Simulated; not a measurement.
Molecular dynamics, with input and output: C2H7NOSi (part 4 of 4)

The same run, continued: C2H7NOSi; RKS revPBE-D4/STO-3G. It belongs to a series of runs on one base structure; here: dynamics from the start.

Geometry of the input (Å):
```
C  -1.4789  0.7072  0.4039
C  -0.6245  -0.2802  0.7991
O  -0.9931  -1.1591  1.8702
N  0.6478  -0.6230  0.1797
Si 1.1625  0.2560  -1.2915
H  -2.4867  0.7765  0.8322
H  -1.1799  1.4677  -0.3276
H  -0.3165  -1.9354  1.7215
H  1.4047  -0.6679  0.9195
H  1.3195  1.6967  -1.0879
H  0.1682  0.0174  -2.3270
H  2.4537  -0.3112  -1.6582
```

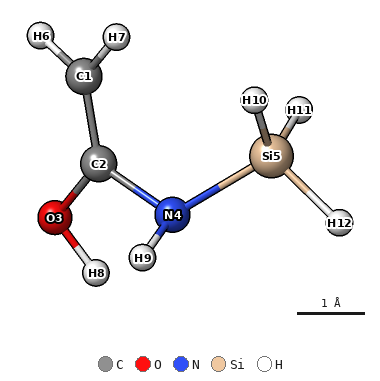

Figure 1. The geometry at step 275 of the log (ball-and-stick view, seen at a tilt; atoms are numbered from 1 in the order of the input).

## Trajectory as extended XYZ, continued
```
12
Properties=species:S:1:pos:R:3:forces:R:3 step=125 time_fs=31.2 energy=-13434.25724 temperature=201.2
C    -1.4414    0.7277    0.4446   -2.6379   1.1151   0.1809
C    -0.5954   -0.2402    0.8125    0.3881  -1.3311   0.9620
O    -1.0408   -1.2235    1.7899    0.2224   0.4507  -0.3821
N     0.6957   -0.5118    0.2612    0.9466  -0.1842  -0.3711
Si    1.1467    0.2363   -1.3171    0.3169  -2.4010   0.7177
H    -2.5038    0.7082    0.8156    0.9370  -0.0909  -0.2599
H    -1.2103    1.5988   -0.1655    0.4804   0.1420  -0.2790
H    -0.3626   -1.9831    1.5822    0.0988  -0.1000   0.0451
H     1.4643   -0.5267    0.9960   -0.3157   0.0252  -0.1559
H     1.2884    1.6356   -1.1268    0.0487   1.1937  -0.3970
H     0.1485   -0.3016   -2.2229   -0.2717   0.6118  -0.2632
H     2.4077   -0.4354   -1.7009   -0.2137   0.5687   0.2025
12
Properties=species:S:1:pos:R:3:forces:R:3 step=150 time_fs=37.5 energy=-13434.28985 temperature=226.4
C    -1.4463    0.7219    0.4452    0.3352   1.2610  -0.6763
C    -0.5953   -0.2689    0.8002   -0.1145   0.2287   0.3323
O    -1.0348   -1.2233    1.7636    0.0294  -0.5089   0.2987
N     0.7106   -0.4807    0.2670    0.2148  -0.4133  -0.5783
Si    1.1341    0.2200   -1.3069   -0.1506   0.0505   0.5886
H    -2.4307    0.7861    0.8448   -1.4339  -0.4027   0.6033
H    -1.1943    1.6371   -0.1191    0.5434  -0.4782  -0.0564
H    -0.3699   -2.0136    1.6013   -0.0244   0.2532  -0.0304
H     1.4621   -0.4582    0.9928    0.1987  -0.0491   0.3511
H     1.3058    1.6899   -1.1952   -0.1347  -0.4201  -0.4187
H     0.1453   -0.2884   -2.2398   -0.2300   0.4408  -0.1621
H     2.3672   -0.4419   -1.6111    0.7667   0.0382  -0.2519
12
Properties=species:S:1:pos:R:3:forces:R:3 step=175 time_fs=43.8 energy=-13434.28316 temperature=221.2
C    -1.4625    0.7470    0.4380   -0.1712  -1.1578   1.3228
C    -0.5981   -0.2902    0.7973   -0.9830   2.2922  -0.7031
O    -1.0295   -1.2325    1.7441   -0.4784  -0.5810   0.7348
N     0.7333   -0.4610    0.2637   -0.3012  -0.6779   1.0827
Si    1.1219    0.2013   -1.2913    0.9485   0.9275  -1.1871
H    -2.4905    0.7963    0.9237    1.2013  -0.0650  -0.8560
H    -1.0794    1.6254   -0.0977   -0.1183  -0.0014  -0.0965
H    -0.3688   -2.0159    1.6137    0.3109  -0.1152  -0.1288
H     1.4711   -0.3988    1.0244   -0.2014  -0.0834  -0.3245
H     1.3015    1.6960   -1.3317   -0.1687  -0.8568   0.0441
H     0.1067   -0.1955   -2.2795    0.2090   0.0576   0.3329
H     2.4281   -0.4233   -1.5582   -0.2474   0.2612  -0.2213
12
Properties=species:S:1:pos:R:3:forces:R:3 step=200 time_fs=50.0 energy=-13434.19577 temperature=153.7
C    -1.4705    0.7484    0.4574    1.8941   0.8156  -0.8944
C    -0.6236   -0.2563    0.7814    0.9655  -1.2401   1.1501
O    -1.0325   -1.2544    1.7387    0.0016  -0.0059  -0.1527
N     0.7442   -0.4576    0.2811   -1.6059  -0.2239   0.1878
Si    1.1211    0.1921   -1.2890    1.1571  -0.4449  -1.0513
H    -2.4414    0.7938    0.9007   -1.2639   0.2433   0.1836
H    -0.9958    1.6005   -0.0877   -0.9172  -0.2772   0.2501
H    -0.3266   -2.0165    1.6029   -0.0439   0.4367  -0.1773
H     1.4661   -0.3512    1.0296    0.1844   0.0349   0.3007
H     1.2725    1.5921   -1.4633    0.1454   1.2767   0.3725
H     0.0933   -0.0976   -2.2709   -0.0834  -0.6168   0.0783
H     2.4606   -0.3664   -1.5487   -0.4338   0.0016  -0.2475
12
Properties=species:S:1:pos:R:3:forces:R:3 step=225 time_fs=56.2 energy=-13434.26951 temperature=210.6
C    -1.4478    0.7617    0.4680   -1.5256   0.1660   0.5795
C    -0.6263   -0.2507    0.7966    0.3658  -1.1209   1.3631
O    -1.0375   -1.2761    1.7313   -0.0110   0.4477  -0.3935
N     0.7220   -0.4608    0.3068    0.4199   0.0148  -0.2659
Si    1.1334    0.1824   -1.3002   -0.3533   1.4917  -0.2864
H    -2.4970    0.8238    0.8587    0.8126  -0.0723  -0.4609
H    -1.0306    1.5881   -0.0780    0.0581   0.9055  -0.6121
H    -0.2772   -1.9613    1.5621    0.1283  -0.1563   0.0192
H     1.4658   -0.3030    1.0579   -0.4818  -0.0681  -0.2821
H     1.2607    1.6454   -1.5233    0.0080  -0.3082   0.6663
H     0.0710   -0.1050   -2.2440   -0.0180  -0.6983  -0.0030
H     2.4384   -0.3172   -1.5876    0.5970  -0.6017  -0.3242
12
Properties=species:S:1:pos:R:3:forces:R:3 step=250 time_fs=62.5 energy=-13434.29198 temperature=228.1
C    -1.4481    0.7844    0.4852    1.3921   0.3399  -0.6586
C    -0.6218   -0.2685    0.8466   -1.4250   2.6360  -1.0505
O    -1.0409   -1.2920    1.7166    0.3763  -0.8136   0.2494
N     0.7054   -0.4649    0.3225    0.8067  -0.1604  -1.1230
Si    1.1438    0.1880   -1.3160   -0.1403   0.3535   0.0273
H    -2.4914    0.8458    0.7653   -0.6650  -0.1931   0.3522
H    -1.0812    1.6702   -0.1314   -0.1946  -1.3068   0.7733
H    -0.2227   -1.9215    1.5295   -0.3603  -0.2157   0.3567
H     1.4148   -0.2611    1.0653    0.4618   0.0464   0.3279
H     1.2528    1.6716   -1.4700   -0.0629  -0.6422   0.3638
H     0.0527   -0.2313   -2.2123    0.4343  -0.0766   0.1923
H     2.4781   -0.3556   -1.6747   -0.6231   0.0327   0.1893
12
Properties=species:S:1:pos:R:3:forces:R:3 step=275 time_fs=68.8 energy=-13434.25913 temperature=202.7
C    -1.4330    0.8090    0.4956   -2.4390  -0.8078   0.8987
C    -0.6480   -0.2246    0.8716    1.2684  -0.4198  -0.9304
O    -1.0390   -1.3202    1.7058   -0.4135   0.5483   0.0913
N     0.7105   -0.4715    0.3162    0.4925   0.1862   0.4618
Si    1.1515    0.1968   -1.3304   -0.3687  -1.7410   0.9924
H    -2.5270    0.8320    0.7135    0.6205  -0.1559   0.2312
H    -1.1309    1.6204   -0.1183    0.9863   1.0586  -0.8887
H    -0.2103   -1.9234    1.5479    0.1914  -0.1346  -0.0820
H     1.4095   -0.2192    1.0940   -0.1427  -0.1077  -0.5501
H     1.2357    1.6187   -1.3534    0.0036   0.9930  -0.2143
H     0.0992   -0.3753   -2.1566   -0.0213   0.3666  -0.2519
H     2.4343   -0.3972   -1.7353   -0.1775   0.2140   0.2419
12
Properties=species:S:1:pos:R:3:forces:R:3 step=300 time_fs=75.0 energy=-13434.14026 temperature=110.7
C    -1.4656    0.8256    0.5154    1.1160   1.0140  -1.3620
C    -0.6422   -0.1898    0.8690    1.1043  -2.0810  -0.1490
O    -1.0426   -1.3384    1.6965    0.2220   1.1471  -0.4806
N     0.7256   -0.4742    0.3153   -0.6197   0.2203  -0.0334
Si    1.1533    0.1886   -1.3320   -1.0817   0.1372   1.3809
H    -2.5240    0.7949    0.7146   -0.8712   0.1922   0.3749
H    -1.0631    1.6444   -0.1709   -0.6601  -0.9903   1.0164
H    -0.1880   -1.9377    1.5599   -0.2557   0.3900  -0.1291
H     1.4096   -0.1869    1.0609    0.4934   0.1238   0.2671
H     1.2164    1.6788   -1.2718   -0.0506  -0.6235  -0.4883
H     0.1434   -0.4559   -2.1432   -0.3633   0.5312  -0.4109
H     2.3754   -0.4098   -1.7576    0.9667  -0.0610   0.0140
12
Properties=species:S:1:pos:R:3:forces:R:3 step=325 time_fs=81.2 energy=-13434.16274 temperature=128.2
C    -1.4848    0.8503    0.5132    0.5163  -3.5842   1.6096
C    -0.6108   -0.2071    0.8588   -2.0004   0.8181  -0.4234
O    -1.0435   -1.3299    1.6772    0.1059   1.1283  -0.3833
N     0.7324   -0.4704    0.3182    0.7017   0.2829   0.4621
Si    1.1434    0.1780   -1.3178    0.0700  -0.5852  -0.1189
H    -2.5829    0.7925    0.7654    1.1534   0.3403  -0.2231
H    -1.0606    1.5878   -0.1243    0.0960   1.4191  -0.8768
H    -0.1902   -1.9057    1.5498    0.1751  -0.2796   0.0104
H     1.4628   -0.1478    1.0394   -0.3676  -0.2453  -0.2556
H     1.1894    1.6605   -1.2750   -0.0095  -0.4380  -0.3864
H     0.1345   -0.4367   -2.1945    0.0710   0.6143   0.0856
H     2.4416   -0.4133   -1.7609   -0.5119   0.5293   0.4998
12
Properties=species:S:1:pos:R:3:forces:R:3 step=350 time_fs=87.5 energy=-13434.34705 temperature=270.7
C    -1.4735    0.8011    0.5339    1.2971   1.8357  -1.7648
C    -0.6250   -0.2114    0.8374    0.6055  -0.4278   0.0228
O    -1.0404   -1.2991    1.6501    0.1912  -0.4225   0.3381
N     0.7493   -0.4606    0.3285   -0.6226  -0.1685  -0.4717
Si    1.1327    0.1601   -1.3032   -0.0562  -0.6248  -0.2962
H    -2.5202    0.8396    0.8027   -0.6324  -0.1832   0.3708
H    -1.0961    1.6572   -0.1294   -0.5651  -1.1745   1.0333
H    -0.1856   -1.8990    1.5403   -0.3072   0.1447   0.0286
H     1.4812   -0.1357    1.0059    0.1051   0.1739   0.6326
H     1.1614    1.5869   -1.3477    0.0644   0.9243  -0.0815
H     0.1277   -0.3162   -2.2400   -0.0501  -0.0596   0.0513
H     2.4499   -0.3394   -1.6869   -0.0296  -0.0177   0.1368
12
Properties=species:S:1:pos:R:3:forces:R:3 step=375 time_fs=93.8 energy=-13434.17688 temperature=139.1
C    -1.4434    0.7854    0.5215   -2.4847   0.1452   0.7937
C    -0.6244   -0.2256    0.8154    1.6329  -0.2163  -0.1046
O    -1.0361   -1.2750    1.6311   -0.7272  -0.9422   1.0204
N     0.7567   -0.4535    0.3326   -0.0354  -0.1395   0.3447
Si    1.1209    0.1383   -1.2929   -0.1746   2.1107  -0.5852
H    -2.4915    0.8528    0.8838    0.4423  -0.5296   0.0128
H    -1.1846    1.6306   -0.0380    1.1177   1.7460  -1.3579
H    -0.2109   -1.8869    1.5341    0.2828  -0.2915  -0.0202
H     1.4834   -0.1104    1.0452   -0.5910  -0.1379  -0.2671
H     1.1441    1.6245   -1.4324    0.0660  -0.5436   0.3636
H     0.1134   -0.2057   -2.2753   -0.0716  -0.6879   0.0603
H     2.4600   -0.2689   -1.5885    0.5429  -0.5135  -0.2606
12
Properties=species:S:1:pos:R:3:forces:R:3 step=400 time_fs=100.0 energy=-13434.16016 temperature=126.2
C    -1.4596    0.7949    0.5108    1.6527   0.8009  -0.7670
C    -0.5861   -0.2409    0.7910   -1.9137   1.8182   0.0751
O    -1.0432   -1.2736    1.6334    0.2803  -1.0005   0.4682
N     0.7604   -0.4516    0.3395    0.0491  -0.4453  -0.6721
Si    1.1092    0.1395   -1.2906    1.2973   0.9965  -1.0211
H    -2.4405    0.7843    0.9826   -0.5068   0.0165  -0.0381
H    -1.1455    1.7396   -0.0652   -0.4305  -1.5744   0.8671
H    -0.2153   -1.9095    1.5301   -0.3292  -0.0030   0.1736
H     1.4185   -0.0957    1.0708    0.5307   0.1327   0.2497
H     1.1388    1.5998   -1.4562    0.0393  -0.0340   0.4018
H     0.0932   -0.2128   -2.2921    0.2928  -0.6466   0.4162
H     2.5278   -0.2769   -1.5293   -0.9620  -0.0609  -0.1534
```

Time and hardware: the revPBE-D4/STO-3G dynamics run behind this (12 atoms in its input) needed 11 min on one thread of Arm Neoverse V1, with a peak memory of 0.083 GiB. The command was `dft run input.yaml --threads 1 --pin off --max-ram 2048MiB --backend cpu --events-out ev --progress --plain --runs-dir out`. The host was shared with other jobs. The program was a development build.
